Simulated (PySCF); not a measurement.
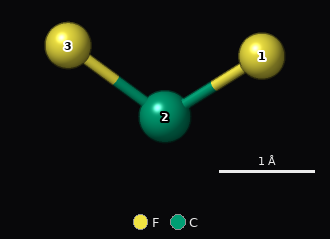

Figure 1. The starting structure (ball-and-stick view, seen at a tilt; atoms are numbered from 1 in the order of the input).

## Geometry relaxation of CF2

The run: geometry relaxation of CF2, SMILES F[C]F. Method and program: PBE/def2-TZVP, RKS (PySCF 2.14.0).

The geometry comes from this level: PBE0-D4/def2-TZVP symmetrised. Figures and captions count atoms from 1; the log counts them from 0 in places.

Input file (job.py)
```python
from pyscf import gto, dft, symm
from pyscf.hessian import thermo
from pyscf.geomopt.geometric_solver import kernel as optimise

system = gto.M(
    atom='''
F      0.369733     0.926902     0.306075
C      0.435762    -0.363028     0.199624
F     -0.645219    -0.697397    -0.432276
''',
    max_memory=1860,
    verbose=3,
    basis='def2-tzvp',
)

mf = dft.RKS(system, xc='pbe')
mf.grids.level = 4
mf.conv_tol = 1e-10
converged, mol_eq = optimise(mf, maxsteps=80)
print('converged:', converged)
print(mol_eq.tostring())

mf.reset(mol_eq)
system = mol_eq
mf.kernel()
energy = mf.e_tot
print('Final energy', energy)
hess = mf.Hessian().kernel()
modes = thermo.harmonic_analysis(system, hess)
thermo.dump_normal_mode(system, modes)
symm.geom.TOLERANCE = 1e-3  # for the symmetry number
th = thermo.thermo(mf, modes['freq_au'], 298.15, 101325)
thermo.dump_thermo(system, th)
```

Command:
```bash
OMP_NUM_THREADS=1 python job.py
```

What the program printed
```
[file] SyntaxWarning: invalid escape sequence '\W'
  S = {(paw_set(r)[0], bool(re.search(r"spin_orbit\W+true|paw_fr", str((r.get("files") or {}).get("input") or "")) or re.search("(?i)spin.orbit\W+(value\W+)?(true|yes)|value\W+spin-orbit", json.dumps(r.get("inputs"), default=str)))) for r in records}

#|     Arguments passed to driver run_optimizer():      |#
customengine              <pyscf.geomopt.geometric_solver.PySCFEngine object>
maxiter                   80
----------------------------------------------------------
Custom engine selected.
Bonds will be generated from interatomic distances less than 1.20 times sum of covalent radii
9 internal coordinates being used (instead of 9 Cartesians)
Internal coordinate system (atoms numbered from 1):
Distance 1-2
Distance 2-3
Angle 1-2-3
Translation-X 1-3
Translation-Y 1-3
Translation-Z 1-3
Rotation-A 1-3
Rotation-B 1-3
Rotation-C 1-3
<class 'geometric.internal.Distance'> : 2
<class 'geometric.internal.Angle'> : 1
<class 'geometric.internal.TranslationX'> : 1
<class 'geometric.internal.TranslationY'> : 1
<class 'geometric.internal.TranslationZ'> : 1
<class 'geometric.internal.RotationA'> : 1
<class 'geometric.internal.RotationB'> : 1
<class 'geometric.internal.RotationC'> : 1
> ===== Optimization Info: ====
> Job type: Energy minimization
> Maximum number of optimization cycles: 80
> Initial / maximum trust radius (Angstrom): 0.100 / 0.300
> Convergence Criteria:
> Will converge when all 5 criteria are reached:
>  |Delta-E| < 1.00e-06
>  RMS-Grad  < 3.00e-04
>  Max-Grad  < 4.50e-04
>  RMS-Disp  < 1.20e-03
>  Max-Disp  < 1.80e-03
> === End Optimization Info ===

Geometry optimization cycle 1
Cartesian coordinates (Angstrom)
 Atom        New coordinates             dX        dY        dZ
   F   0.369733   0.926902   0.306075   -0.000000  0.000000  0.000000
   C   0.435762  -0.363028   0.199624    0.000000  0.000000  0.000000
   F  -0.645219  -0.697397  -0.432276    0.000000  0.000000  0.000000

WARN: Mole.unit (angstrom) is changed to Bohr

converged SCF energy = -237.574927044949
--------------- RKS_Scanner gradients ---------------
         x                y                z
0 F    -0.0006936398    -0.0199691917    -0.0025901044
1 C    -0.0154977315     0.0129133965    -0.0070990978
2 F     0.0161754120     0.0070534036     0.0096718090
----------------------------------------------
cycle 1: E = -237.574927045  dE = -237.575  norm(grad) = 0.0356122
Step    0 : Gradient = 2.056e-02/2.139e-02 (rms/max) Energy = -237.5749270449
Hessian Eigenvalues: 5.00000e-02 5.00000e-02 5.00000e-02 ... 2.50000e-01 6.83159e-01 6.83169e-01

Geometry optimization cycle 2
Cartesian coordinates (Angstrom)
 Atom        New coordinates             dX        dY        dZ
   F   0.379789   0.942674   0.313279    0.010056  0.015772  0.007204
   C   0.435737  -0.362730   0.199716   -0.000025  0.000298  0.000092
   F  -0.654743  -0.713391  -0.439019   -0.009524 -0.015994 -0.006743
converged SCF energy = -237.57558306853
--------------- RKS_Scanner gradients ---------------
         x                y                z
0 F     0.0035853659    -0.0043373608     0.0014949649
1 C    -0.0082843002     0.0068959570    -0.0037951879
2 F     0.0046832455    -0.0025671112     0.0022828479
----------------------------------------------
cycle 2: E = -237.575583069  dE = -0.000656024  norm(grad) = 0.0140792
Step    1 : Displace = 1.626e-02/1.992e-02 (rms/max) Trust = 1.000e-01 (=) Grad = 8.129e-03/1.143e-02 (rms/max) E (change) = -237.5755830685 (-6.560e-04) Quality = 1.035
Hessian Eigenvalues: 4.99982e-02 5.00000e-02 5.00000e-02 ... 2.70697e-01 5.96216e-01 6.83164e-01

Geometry optimization cycle 3
Cartesian coordinates (Angstrom)
 Atom        New coordinates             dX        dY        dZ
   F   0.371345   0.942729   0.308534   -0.008444  0.000055 -0.004744
   C   0.447255  -0.371900   0.205137    0.011518 -0.009170  0.005422
   F  -0.657101  -0.703961  -0.438907   -0.002359  0.009430  0.000112
converged SCF energy = -237.575715960362
--------------- RKS_Scanner gradients ---------------
         x                y                z
0 F    -0.0018283680     0.0011328316    -0.0008783569
1 C     0.0033293071    -0.0027786005     0.0015245760
2 F    -0.0015188620     0.0016484055    -0.0006633440
----------------------------------------------
cycle 3: E = -237.57571596  dE = -0.000132892  norm(grad) = 0.00565608
Step    2 : Displace = 1.203e-02/1.549e-02 (rms/max) Trust = 1.414e-01 (+) Grad = 3.266e-03/4.597e-03 (rms/max) E (change) = -237.5757159604 (-1.329e-04) Quality = 0.558
Hessian Eigenvalues: 4.99932e-02 5.00000e-02 5.00000e-02 ... 3.76046e-01 6.18138e-01 6.83164e-01

Geometry optimization cycle 4
Cartesian coordinates (Angstrom)
 Atom        New coordinates             dX        dY        dZ
   F   0.374403   0.943393   0.310243    0.003058  0.000664  0.001708
   C   0.443946  -0.368981   0.203678   -0.003309  0.002920 -0.001460
   F  -0.656504  -0.707606  -0.438831    0.000598 -0.003645  0.000076
converged SCF energy = -237.575748711856
--------------- RKS_Scanner gradients ---------------
         x                y                z
0 F     0.0000041779     0.0000276969     0.0000075554
1 C     0.0000116804    -0.0000149696     0.0000049599
2 F    -0.0000337761    -0.0000138823    -0.0000301415
----------------------------------------------
cycle 4: E = -237.575748712  dE = -3.27515e-05  norm(grad) = 5.88968e-05
Step    3 : Displace = 3.993e-03/4.778e-03 (rms/max) Trust = 1.414e-01 (=) Grad = 3.400e-05/4.735e-05 (rms/max) E (change) = -237.5757487119 (-3.275e-05) Quality = 1.000
Hessian Eigenvalues: 4.99734e-02 5.00000e-02 5.00000e-02 ... 3.73302e-01 6.22587e-01 6.83165e-01

Geometry optimization cycle 5
Cartesian coordinates (Angstrom)
 Atom        New coordinates             dX        dY        dZ
   F   0.374478   0.943465   0.310213    0.000075  0.000072 -0.000029
   C   0.444185  -0.368886   0.203886    0.000239  0.000095  0.000208
   F  -0.656250  -0.707737  -0.438451    0.000253 -0.000131  0.000380
converged SCF energy = -237.5757487135
--------------- RKS_Scanner gradients ---------------
         x                y                z
0 F    -0.0000020304    -0.0000009222     0.0000009590
1 C    -0.0000071843    -0.0000033268    -0.0000040857
2 F    -0.0000087764     0.0000029890    -0.0000144795
----------------------------------------------
cycle 5: E = -237.575748714  dE = -1.64437e-09  norm(grad) = 1.95162e-05
```

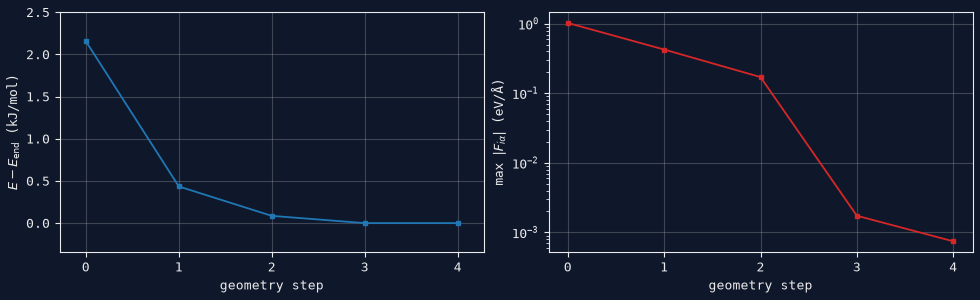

Figure 2. Progress of the relaxation, step by step (steps are counted from 0).

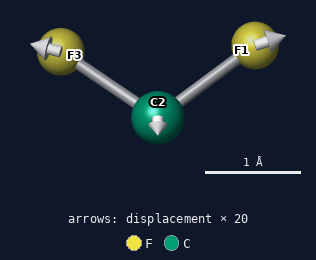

Figure 3. The starting structure with the displacements as white arrows, magnified 20 times (ball-and-stick view, seen at a tilt). The two geometries are laid on each other by the best rigid fit. The largest moves after the best rigid fit, 0.017 Å, are those of F1 and F3. Largest moves by element: F 0.017 Å, C 0.010 Å. Among the contacts that change: C2–F3 1.296 → 1.318 Å. Over 4 geometry steps the energy falls by 2.16 kJ/mol. The largest force component goes from 1 to 0.00075 eV/Å. (Atoms are counted from 1 in the order of the input.)

```
Step    4 : Displace = 3.086e-05/3.825e-05 (rms/max) Trust = 2.000e-01 (+) Grad = 1.127e-05/1.719e-05 (rms/max) E (change) = -237.5757487135 (-1.644e-09) Quality = 0.127
Hessian Eigenvalues: 4.99734e-02 5.00000e-02 5.00000e-02 ... 3.73302e-01 6.22587e-01 6.83165e-01
Converged! =D

converged: True
F           0.37447849        0.94346456        0.31021329
C           0.44418514       -0.36888583        0.20388554
F          -0.65625038       -0.70773695       -0.43845059
converged SCF energy = -237.57574871351
Final energy -237.57574871351008
Mode                                 0                   1                   2
Irrep
Freq [cm^-1]                      639.5998           1055.4740           1170.2889
Reduced mass [au]                  17.8601             13.7029             13.7840
Force const [Dyne/A]                4.3048              8.9941             11.1228
Char temp [K]                     920.2417           1518.5921           1683.7851
Normal mode                   x     y     z       x     y     z       x     y     z
       0   F                 0.10  0.10  0.06    0.00 -0.09 -0.01    0.02 -0.09  0.00
       1   C                -0.07  0.06 -0.03    0.12  0.19  0.08   -0.17  0.14 -0.08
       2   F                -0.05 -0.14 -0.04   -0.08 -0.02 -0.05    0.08  0.00  0.05
temperature 298.1500 [K]
pressure 101325.00 [Pa]
Rotational constants [GHz] 85.05659 12.23219 10.69423
Symmetry number 2
Zero-point energy (ZPE) 0.00653 [Eh]   17138.675 [J/mol]
                           tot       elec      trans        rot        vib
Entropy [J/mol/K]       241.328      0.000    157.537     81.666      2.125
Cv [J/mol/K]             31.196      0.000     12.472     12.472      6.253
Cp [J/mol/K]             39.511      0.000     20.786     12.472      6.253
Internal energy [J/mol]                      3718.434   3718.434  17632.273
Internal energy [Eh]   -237.56620  -237.57575
Enthalpy [J/mol]                             6197.391   3718.434  17632.273
Enthalpy [Eh]          -237.56526
Gibbs free energy [J/mol]                  -40772.357 -20630.207  16998.799
Gibbs free energy [Eh] -237.59266
```

Trajectory as extended XYZ (Å, eV, eV/Å), 5 frames, from step=0 to step=4
```
3
Properties=species:S:1:pos:R:3:forces:R:3 step=0 energy=-6464.74310
F     0.3697    0.9269    0.3061    0.0357   1.0269   0.1332
C     0.4358   -0.3630    0.1996    0.7969  -0.6640   0.3650
F    -0.6452   -0.6974   -0.4323   -0.8318  -0.3627  -0.4973
3
Properties=species:S:1:pos:R:3:forces:R:3 step=1 energy=-6464.76095
F     0.3798    0.9427    0.3133   -0.1844   0.2230  -0.0769
C     0.4357   -0.3627    0.1997    0.4260  -0.3546   0.1952
F    -0.6547   -0.7134   -0.4390   -0.2408   0.1320  -0.1174
3
Properties=species:S:1:pos:R:3:forces:R:3 step=2 energy=-6464.76457
F     0.3713    0.9427    0.3085    0.0940  -0.0583   0.0452
C     0.4473   -0.3719    0.2051   -0.1712   0.1429  -0.0784
F    -0.6571   -0.7040   -0.4389    0.0781  -0.0848   0.0341
3
Properties=species:S:1:pos:R:3:forces:R:3 step=3 energy=-6464.76546
F     0.3744    0.9434    0.3102   -0.0002  -0.0014  -0.0004
C     0.4439   -0.3690    0.2037   -0.0006   0.0008  -0.0003
F    -0.6565   -0.7076   -0.4388    0.0017   0.0007   0.0015
3
Properties=species:S:1:pos:R:3:forces:R:3 step=4 energy=-6464.76546
F     0.3745    0.9435    0.3102    0.0001   0.0000   0.0000
C     0.4442   -0.3689    0.2039    0.0004   0.0002   0.0002
F    -0.6562   -0.7077   -0.4385    0.0005  -0.0002   0.0007
```

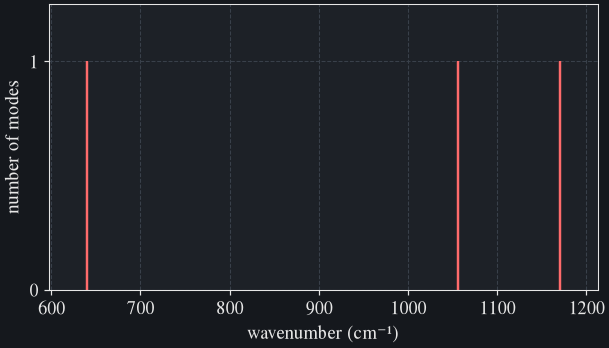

Figure 4. Harmonic vibrational wavenumbers from the force constants; neighbouring modes closer than 3 cm⁻¹ are counted in one stick. 3 modes from 640 to 1170 cm⁻¹, none imaginary.

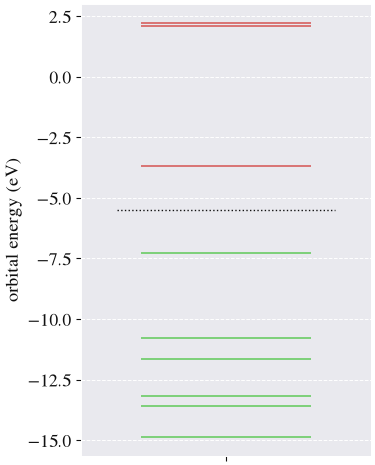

Figure 5. Orbital energies near the frontier; the dotted line parts filled from empty levels, and levels within 0.02 eV of each other stand side by side. Highest filled −7.28 eV, lowest empty −3.69 eV, 3.59 eV apart.

Results in brief

- outcome: converged
- total energy: −237.575749 hartree
- basis functions: 93
- HOMO: −7.28 eV
- LUMO: −3.69 eV
- zero-point energy: 0.006528 hartree
- dipole moment: 0.71 D
- wavenumbers, lowest and highest: 640 and 1170 cm⁻¹
- hardware: 1 thread of Arm Neoverse V1, 24 GiB of memory available, shared host
- wall time: 4.3 min
- peak memory: 1.3 GiB
